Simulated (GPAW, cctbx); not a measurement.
# Bonding in Be3AsN as X-rays see it

Question: by how much does bonding change the X-ray structure factors of Be3AsN, and what does a routine refinement make of it?

The cell comes from substitution in a known structure type and wasn't matched to any measured phase. All numbers below are calculated.

## 1. Find the equilibrium geometry

The density hangs on the geometry, so cell and atoms are relaxed first, with the symmetry held. The cutoff is set higher than for the density because stress converges slowly with plane waves.

Settings: GPAW 26.7.0, PBE, 900 eV, 7×7×2 k-points (along the axes of the calculation cell), Fermi–Dirac width 0.1 eV, BFGS to 0.03 eV/Å.

```text
cell
1.0
     3.035000000    0.000000000    0.000000000
    -1.517500000    2.628387100    0.000000000
     0.000000000    0.000000000   10.271000000
As N Be
2 2 6
Direct
0.000000000 0.000000000 0.500000000
0.000000000 0.000000000 0.000000000
0.666666667 0.333333333 0.750000000
0.333333333 0.666666667 0.250000000
0.000000000 0.000000000 0.750000000
0.000000000 0.000000000 0.250000000
0.333333333 0.666666667 0.422000000
0.666666667 0.333333333 0.922000000
0.666666667 0.333333333 0.578000000
0.333333333 0.666666667 0.078000000
```

```console
$ OMP_NUM_THREADS=1 mpirun -n 4 gpaw python run.py > gpaw.log
```

```text
BFGS:    0      -44.774109        5.231561
BFGS:    1      -46.627988        3.858202
BFGS:    2      -48.874337        2.393392
BFGS:    3      -49.326424        2.684633
...
BFGS:   14      -51.527528        0.428913
BFGS:   15      -51.551358        0.211651
BFGS:   16      -51.557052        0.028619
cell  3.4087 3.4087 10.8170  90.00 90.00 120.00
volume 108.844 A^3, largest force 0.014 eV/A, largest stress 0.42 GPa
```

The cell moved far, while the k-mesh and basis were chosen for the start, so the final shape may be somewhat biased.

After 16 steps the volume has changed by +32.8 % and the energy by -6.783 eV; the largest stress left is 0.42 GPa. It took 2.7 min on 4 cores of Arm Neoverse V2 (shared host), peak memory 1.3 GiB.

Relaxed structure: P6_3/mmc (no. 194), a = 3.4087 Å, b = 3.4087 Å, c = 10.8170 Å, α = 90.00°, β = 90.00°, γ = 120.00°.

| atom | mult. | x | y | z |
| --- | --- | --- | --- | --- |
| As1 | 2 | 0 | 0 | 1/2 |
| N1 | 2 | 2/3 | 1/3 | 3/4 |
| Be1 | 2 | 0 | 0 | 3/4 |
| Be2 | 4 | 1/3 | 2/3 | 0.3998 |

## 2. The all-electron density

X-rays see the whole electron density, so the PAW density is rebuilt with its core regions. Subtracting spherical free atoms from the same code cancels the cores and leaves the deformation density Δρ, the part due to bonding.

Settings: PBE, 550 eV, 8×8×2 k-points (along the axes of the calculation cell), Fermi–Dirac width 0.1 eV; primitive cell of 10 atoms.

```console
$ OMP_NUM_THREADS=1 mpirun -n 4 gpaw python run.py > gpaw.log
```

```text
|iter:   1|       0s |  -54.449392 | -0.15 |       |
|iter:   2|       1s |  -53.461894 | -1.87 | -0.76 |
|iter:   3|       2s |  -50.924393 | -0.69 | -0.81 |
...
|iter:   7|       4s |  -50.909115c| -5.58 | -2.86 |
|iter:   8|       4s |  -50.909114c| -6.38 | -3.68 |
|iter:   9|       5s |  -50.909114c| -8.26c| -4.34c|
```

```text
grid (40, 40, 120)  electrons 104.000  moved by bonding 1.965 e
deformation density beyond 0.5 A of the nuclei: max 0.325, min -0.070 e/A^3
atom        x       y       z   Voronoi charge  moment
As1    0.0000  0.0000  0.5000     -0.171       0.00
As2    0.0000  0.0000  0.0000     -0.171       0.00
N 3    0.6667  0.3333  0.7500     -0.369       0.00
N 4    0.3333  0.6667  0.2500     -0.369       0.00
Be5    0.0000  0.0000  0.7500      0.336       0.00
Be6    0.0000  0.0000  0.2500      0.336       0.00
Be7    0.3333  0.6667  0.3999      0.102       0.00
Be8    0.6667  0.3333  0.8999      0.102       0.00
Be9    0.6667  0.3333  0.6001      0.102       0.00
Be10   0.3333  0.6667  0.1001      0.102       0.00
mean inner potential of superposed free atoms 16.305 V
total magnetic moment 0.000 muB
```

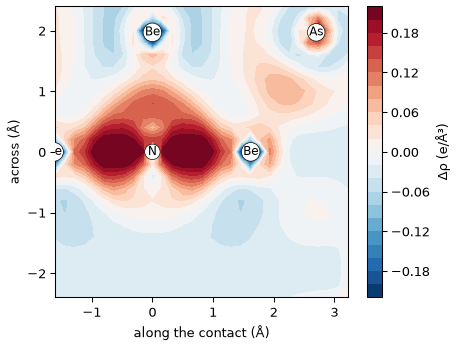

Deformation density in a plane through the shortest contact of the N atom at the origin; red gains electrons, blue loses them.

N gains most (-0.37 e) and Be loses most (+0.18 e), in averages over each element's sites, as electronegativity suggests. Such charges fall far short of formal ones, since overlapping free atoms already put density on their neighbours. Along the shortest contact from the N atom at the map's origin, N–Be at 1.62 Å, Δρ is +0.26 e/Å³ at the midpoint and highest, +0.32, 0.53 Å from N (points within 0.5 Å of a nucleus left out): a bond charge, the mark of covalency. At the midpoints of other shortest contacts it is +0.08 (As–Be, 2.25 Å), 0.00 (Be–Be, 2.55 Å) and -0.01 (As–N, 3.35 Å) e/Å³. Point values carry grid noise of about 0.01 e/Å³. The run needed 9 iterations, 9.9 s.

## 3. Structure factors

The Fourier components of Δρ, added to those of the free atoms, give the static X-ray structure factors; the Mott–Bethe relation turns them into the Fourier components V of the potential that fast electrons feel.

```text
static structure factors of the conventional cell: F in electrons, V (Mott-Bethe) in volts
   h  k  l      d  |F| table  |F| free   |F| DFT   change   |V| free  |V| DFT  change %
   0  0  2  5.4085    46.571    46.592    46.609    0.017     2.862    2.842     -0.7
   1  0  0  2.9520    49.876    49.950    49.749   -0.201     3.321    3.395      2.2
   1  0  1  2.8479    13.136    13.124    14.074    0.950     2.444    2.119    -13.3
   0  0  4  2.7042    60.570    60.548    61.420    0.872     4.457    4.188     -6.0
   1  0  2  2.5912    52.174    52.158    52.594    0.436     2.936    2.813     -4.2
   1  0  3  2.2841     0.951     0.907     1.154    0.248     0.428    0.482     12.7
   1  0  4  1.9940    51.531    51.491    51.299   -0.192     3.683    3.716      0.9
   0  0  6  1.8028    30.876    30.807    30.562   -0.245     0.041    0.075     81.1
   1  0  5  1.7450     5.805     5.805     5.854    0.049     0.802    0.796     -0.8
   1  1  0  1.7043    62.727    62.595    62.669    0.074     5.065    5.056     -0.2
   1  1  2  1.6255    37.421    37.310    36.984   -0.326     1.291    1.328      2.8
   1  0  6  1.5386    46.239    46.126    45.836   -0.290     2.524    2.553      1.1
   2  0  0  1.4760    40.215    40.092    39.648   -0.444     1.735    1.775      2.3
   2  0  1  1.4625     8.174     8.163     8.058   -0.106     1.091    1.101      0.9
```

The largest X-ray change is +0.95 e on 101, 7.2 % of |F|. For electrons V goes as (Z − F)/g², so a change of F counts against Z − F, which is small at low angle and wherever the atoms' terms cancel: |V| of 101 moves by -13.3 % (2.44 to 2.12 V) against +7.2 % in |F|. The last three rows still change by up to 0.44 e; the table stops while the angles are still low. The tabulated Hartree–Fock atoms differ from the free DFT atoms by up to 0.13 e, so the choice of reference atom matters too.

## 4. What a spherical-atom refinement makes of it

Routine crystallography fits spherical atoms. To see the bias, intensities are simulated from tabulated atoms plus the DFT change ΔF, so that bonding alone can misfit (4638 reflections of the full sphere, merged to the counts below, to 0.45 Å, 1.5 % proportional noise plus counting noise, assumed isotropic U as listed, Δρ smeared by the mean U) and refined with cctbx over different ranges.

```csv
range,data,R1,GooF,U As1 (true 0.0069),U N1 (true 0.0109),U Be1 (true 0.012),U Be2 (true 0.012),largest shift (Å),"Δρ max, min (e/Å³)"
all data,284,0.0049,1.64,0.0069,0.0110,0.0126,0.0124,0.0001,"0.35, -0.16"
"low resolution, d > 0.84",54,0.0065,3.20,0.0070,0.0118,0.0126,0.0120,0.0008,"0.26, -0.10"
"high order, d < 0.75",212,0.0037,0.99,0.0069,0.0109,0.0125,0.0124,0.0010,"0.08, -0.09"
"occupancies free, d > 0.7",88,0.0052,2.41,0.0069,0.0126,0.0125,0.0127,0.0012,"0.22, -0.09"
```

With all data GooF is 1.64, so the misfit of spherical atoms stands above the noise; the top residual peak lies 0.62 Å from N and 1.01 Å from Be. No U is off by more than 3 s.u. at low resolution. With As1 held at 1 and the scale free, the other occupancies refine to N1 1.030(0.009), Be1 0.990(0.028) and Be2 1.013(0.012), on sites that are all full: they absorb part of the misfit, and only ratios to the fixed site mean anything.

## 5. Answer

Bonding moves 1.97 e in the primitive cell of Be3AsN and changes the structure factors of the conventional cell in the table above by at most 0.95 e (101, 7.2 %). The shortest bond, N–Be, has Δρ = +0.26 e/Å³ at its midpoint, a covalent bond charge. With all data GooF is 1.64, so the misfit of spherical atoms stands above the noise. Limits: static density, frozen cores, no spin–orbit coupling.

[Outputs are excerpts: Python notices, other lines and further rows are left out; steps that failed or that the build refused (PBEsol, TPSS) are not shown.]

[Logs are printed without paths, hosts, clocks, repeated set-up lines and the standing remarks that a program may print on its own settings, such as how far it seeks lower states.]
